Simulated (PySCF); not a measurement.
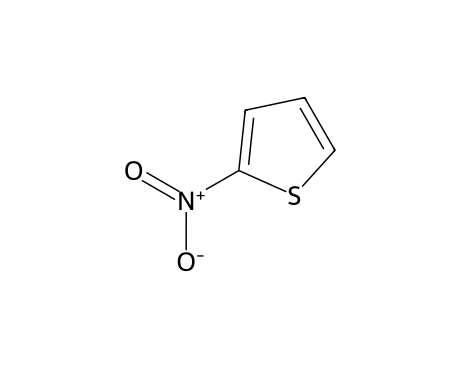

A structural formula.

Transcribe the drawing into SMILES.

O=[N+]([O-])c1cccs1

What is the molecular formula?

C4H3NO2S.

More results for the same structure follow; atom numbers are the same in all pictures, views and colours differ. The geometry was computed by an optimisation with PBE0-D3(BJ)/def2-SVP. No frequency run is at hand to confirm it as a minimum.

## Ring current

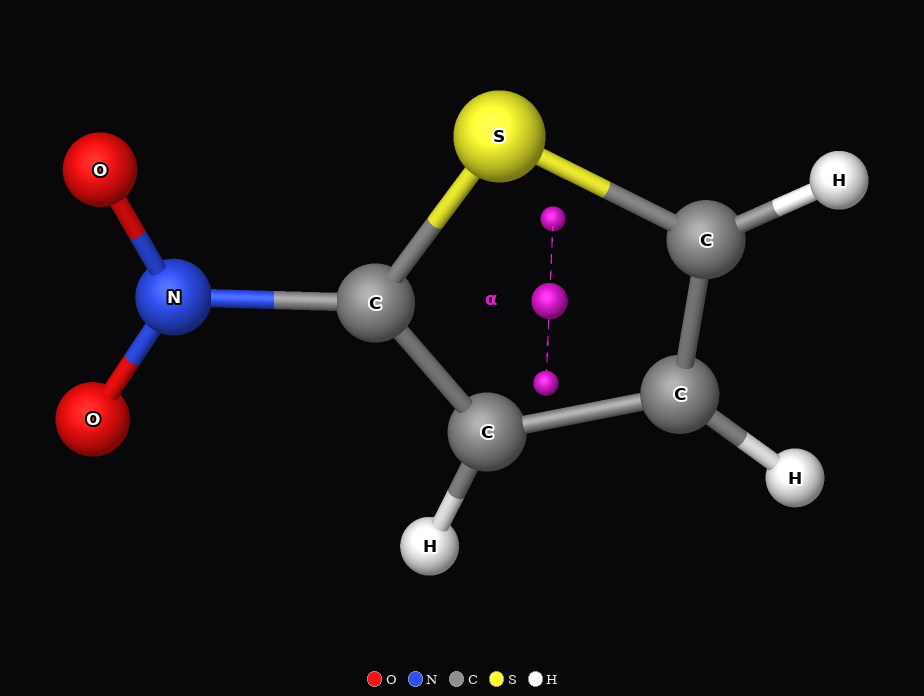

The small points mark where nucleus-independent chemical shifts (NICS) were computed: at the centre of each lettered ring and 1 Å above and below it. No frequency run is at hand to confirm it as a minimum. Level of theory: GIAO LDA/pcSseg-1 NMR shielding, non-relativistic, gas phase (PySCF 2.14.0).

Give NICS(0), NICS(1) and the out-of-plane component NICS(1)zz for each ring (means of the two sides).

```csv
ring,members,NICS(0),NICS(1),NICS(1)zz
α,C4S,−11.4,−10.3,−23.0
```

Values in ppm.

What do the values say about the ring currents?

Ring α: diatropic, as in an aromatic ring. NICS is one index among several.

## Electronic properties

No frequency run is at hand to confirm it as a minimum. Properties computed with BHandHLYP/pcSseg-1, gas phase (PySCF 2.14.0).

Computed properties:

- dipole moment: 5.09 D
- HOMO energy (Kohn–Sham orbital): −8.81 eV
- LUMO energy (Kohn–Sham orbital): −1.75 eV
- HOMO–LUMO gap: 7.07 eV

## NMR shielding

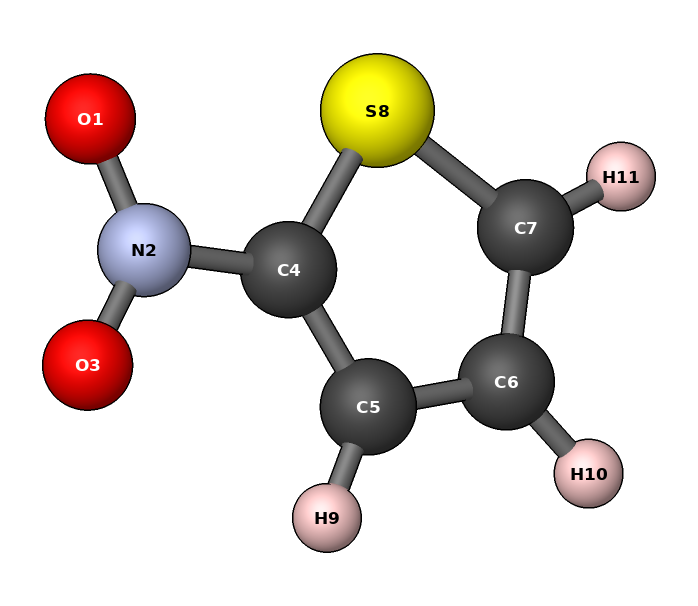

No frequency run is at hand to confirm it as a minimum. Method: GIAO KT2/pcSseg-1 NMR shielding, non-relativistic, gas phase (PySCF 2.14.0). Principal shieldings σ11 ≤ σ22 ≤ σ33, span Ω = σ33 − σ11, skew κ = 3(σiso − σ22)/Ω.

Give the shielding tensors of the C atoms.

| atom | σ11 | σ22 | σ33 | σiso | Ω | κ |
| --- | --- | --- | --- | --- | --- | --- |
| C4 | −8.9 | 40.5 | 58.2 | 29.9 | 67.1 | −0.47 |
| C5 | −2.0 | 31.3 | 155.3 | 61.5 | 157.4 | 0.58 |
| C6 | −8.9 | 46.5 | 145.5 | 61.0 | 154.5 | 0.28 |
| C7 | −27.6 | 54.4 | 138.7 | 55.2 | 166.2 | 0.01 |

Shieldings and span in ppm.

Wall-clock times with 11 atoms in the input: BHandHLYP/pcSseg-1 NMR shielding, 13 s; LDA/pcSseg-1 NMR shielding, 17 s; KT2/pcSseg-1 NMR shielding, 20 s; PBE0-D3(BJ)/def2-SVP geometry optimisation, 82 s. They ran on one thread of Arm Neoverse V2. This isn't a like-for-like benchmark. The hosts were shared, so the times are rough.
